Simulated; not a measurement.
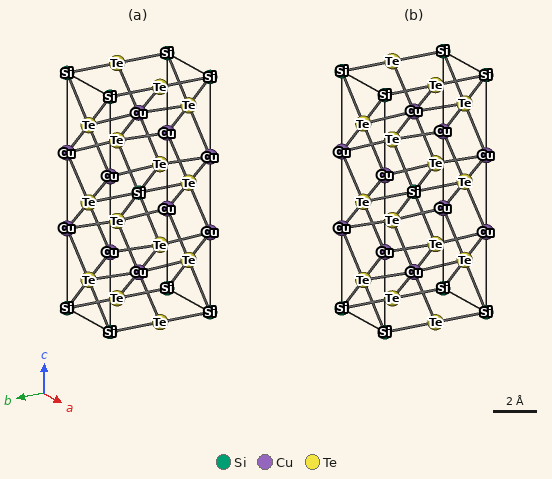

The structure of solid Cu2SiTe3 (built on the NaPr2Se3-71 type type) before (left) and after (right) a relaxation, at one scale.

The picture is a ball-and-stick view of the conventional cell (2 times the calculation's cell), seen from a free direction. Lengths and directions refer to the drawn axes.

Computed with an electronic-structure code, DFT, r2SCAN+rVV10, plane waves, PAW. Set-up: plane-wave cutoff 500 eV; k-point mesh 8 × 8 × 8; occupations fermi dirac; smearing width 0.03 eV; no spin polarisation; cell and atoms relaxed; force threshold 0.01 eV/Å; at most 120 steps.

**Summarise the run.**

After 4 accepted moves (5 points after the start) the energy has fallen by 3.6 meV per atom. The largest force component goes from 0.095 to 0.0026 eV/Å. Pressure: 1.93 GPa at the start and 0.00 GPa at the end. The SCF was repeated once at an unchanged geometry on a basis and grid sized afresh for the cell, which shifted the energy by 0.1 meV per atom at most. The largest moves relative to the cell, 0.013 Å, are those of Te atoms. By element the largest moves are Te 0.013 Å, Cu 0.007 Å. Si stays in place. The volume changes by +2.4 %, with a 3.907 → 3.914 Å (+0.2 %), b 5.438 → 5.513 Å (+1.4 %), c 11.634 → 11.729 Å (+0.8 %). Among the contacts that change: Si–Te 2.719 → 2.756 Å, Cu–Te 2.722 → 2.758 Å, Cu–Te 2.760 → 2.778 Å, Cu–Te 2.707 → 2.725 Å. The space group stays Immm (No. 71).

Timing: the r2SCAN+rVV10 relaxation behind this (6 atoms in its input) took 4.8 min of wall time on 2 threads of Intel Xeon at 2.5 GHz (Skylake/Cascade Lake), with a peak memory of 1.2 GiB. Launch command: `dft run input.yaml --threads 2 --pin off --max-ram 2211MiB --backend cpu --events-out ev --progress --plain --runs-dir out`. The host was shared with other jobs. The program was a development build.
